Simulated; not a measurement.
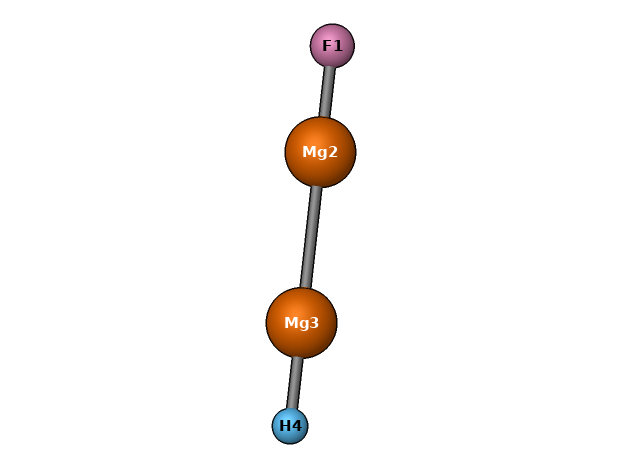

The questions are on Mulliken charges. Computed geometry: PBE0-D4/def2-TZVP optimisation. No frequency run is at hand to confirm it as a minimum. Method: RKS PBE0-D4/def2-TZVP.

List the Mulliken charges.

```tsv
atom	value (e)
F1	−0.58
Mg2	0.42
Mg3	0.34
H4	−0.18
```

Mulliken values depend strongly on the basis set and can even reverse the polarity of a bond.

The PBE0-D4/def2-TZVP relaxation behind this (4 atoms in its input) took 7.5 s on 2 threads of Arm Neoverse V1. The host was shared with other jobs. The program was a development build.
